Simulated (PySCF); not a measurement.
**Run report: CH₁₀FN₂Si₃, EPR calculation**

System: CH₁₀FN₂Si₃, multiplicity 2.
Method: UKS B3LYP, IGLO-III on C F N Si, pcH-1 on H, non-relativistic, mean-field spin-orbit, GIAO (PySCF 2.14.0).

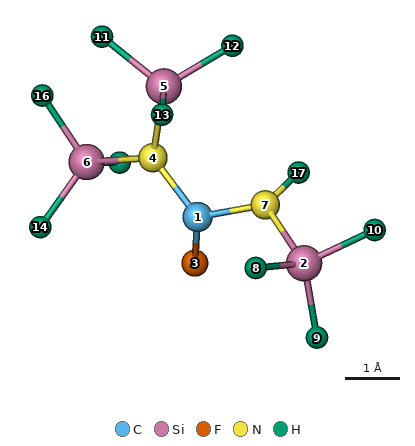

Fig. 1: The structure (ball-and-stick view, seen at a tilt; atoms are numbered from 1 in the order of the input). Bond lengths as drawn: C–F 1.37 Å, C–N 1.38 to 1.39 Å, H–N 1.02 Å, H–Si 1.49 Å and N–Si 1.76 to 1.77 Å.

**The input**
```
{"job": {"kind": "epr"}, "charge": 0, "multiplicity": 2}
C     -0.681596     0.268312     0.217868
Si    -0.210748     0.036507     2.920844
F     -2.027232     0.410223     0.023948
N     -0.012049     0.122948    -0.991935
Si     1.685135    -0.366732    -0.864201
Si    -0.854771     0.556270    -2.489750
N     -0.303804    -0.548408     1.268102
H      0.750975     1.173526     2.978080
H     -1.526480     0.488303     3.466277
H      0.281717    -1.117760     3.727901
H      2.264163    -0.193012    -2.226151
H      1.834815    -1.796530    -0.460863
H      2.405443     0.499132     0.112746
H     -1.388919     1.946341    -2.415532
H     -1.970548    -0.386993    -2.788578
H      0.166733     0.461457    -3.569822
H     -0.422356    -1.553783     1.111181
```

The first line tells a small driver script what to run in PySCF; the rest is the geometry in Å.

Run on 1 CPU thread, shared host.

Command:
```bash
OMP_NUM_THREADS=1 python <driver script> task.json out
```

**The program's output**
```
UKS, coarse grid
  cycle   1  E = -1122.06085475  |g| = 5.02e-01
  cycle   2  E = -1121.97494757  |g| = 7.20e-01
  cycle   3  E = -1122.14125473  |g| = 7.45e-02
  cycle   4  E = -1122.14271217  |g| = 3.32e-02
  cycle   5  E = -1122.14307392  |g| = 1.39e-02
  cycle   6  E = -1122.14315590  |g| = 2.34e-03
  cycle   7  E = -1122.14316031  |g| = 9.37e-04
UKS, final grid
  cycle   1  E = -1122.14319922  |g| = 1.04e-03
  cycle   2  E = -1122.14319873  |g| = 1.53e-03
  cycle   3  E = -1122.14319973  |g| = 2.43e-04
  cycle   4  E = -1122.14319975  |g| = 5.65e-05
  cycle   5  E = -1122.14319975  |g| = 4.31e-05
  cycle   6  E = -1122.14319976  |g| = 6.95e-06
E = -1122.14319976 Eh   <S^2> = 0.7531 (exact 0.7500)
g shifts (ppm)      1          2          3
  rmc          -203       -203       -203
  gc             21         42         38
  oz_so        -127       1198       1820
  total        -308       1037       1655
hyperfine (MHz)  atom isotope    a_iso     a_fc   dipolar eigenvalues
    0   13C     345.06     345.10    -67.58    -66.10    133.67
    1  29Si     -25.17     -25.18     -1.60      0.66      0.94
    2   19F     304.68     304.51   -172.08   -152.92    324.99
    3   14N      10.65      10.67     -6.61     -5.97     12.58
    4  29Si       4.54       4.53     -0.85     -0.07      0.92
    5  29Si       5.86       5.86     -0.82     -0.06      0.88
    6   14N      33.88      33.88     -1.10     -0.67      1.78
    7    1H      -1.25      -1.25     -2.64     -2.04      4.68
    8    1H       0.19       0.19     -1.92     -1.71      3.63
    9    1H       3.94       3.94     -1.33     -1.05      2.38
   10    1H      -2.13      -2.13     -1.79     -1.39      3.18
   11    1H      11.60      11.60     -1.69     -1.40      3.09
   12    1H       6.45       6.44     -2.43     -2.08      4.51
   13    1H       8.93       8.93     -2.13     -1.91      4.04
   14    1H      15.91      15.91     -1.66     -1.41      3.08
   15    1H      -2.18      -2.18     -1.74     -1.42      3.16
   16    1H     120.85     120.85     -3.96     -2.97      6.93
```

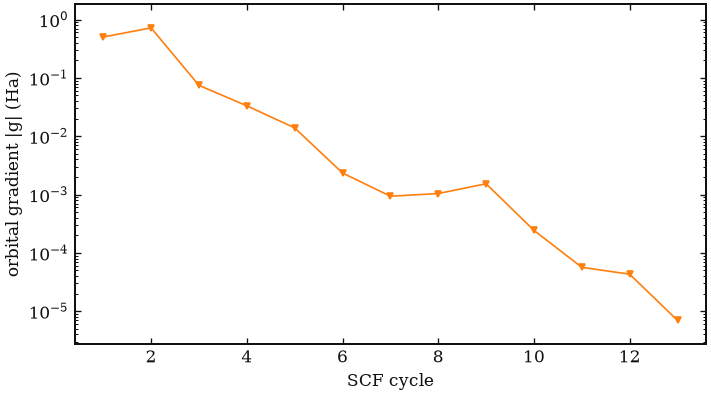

Fig. 2: Convergence of the self-consistent field: orbital gradient |g| against the SCF cycle. All cycles printed in the log are drawn one after another.

**Key numbers**

- outcome: converged
- total energy: −1122.143200 hartree
- ⟨S²⟩: 0.753
- isotropic g: 2.0031
- wall time: 2.6 min
- peak memory: 1.5 GiB

Hardware used: one thread of Arm Neoverse V1. The machine was shared with other jobs.
